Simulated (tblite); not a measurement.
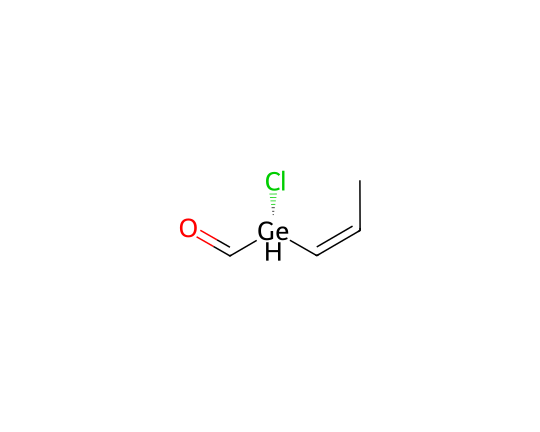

Figure made from data computed with tblite.

Skeletal drawing of a molecule.

Transcribe the drawing into SMILES.

C/C=[CH]\[Ge@@H]([Cl])[CH]=O

What is the molecular formula?

C4H7ClGeO.

An optimisation with GFN2-xTB gave a structure of which point group?

C1.

Run time: the GFN2-xTB harmonic vibrations run behind this (14 atoms in its input) needed 0.42 s on one thread of Arm Neoverse V2, with a peak memory of 0.18 GiB. The host was shared, so the time is rough.
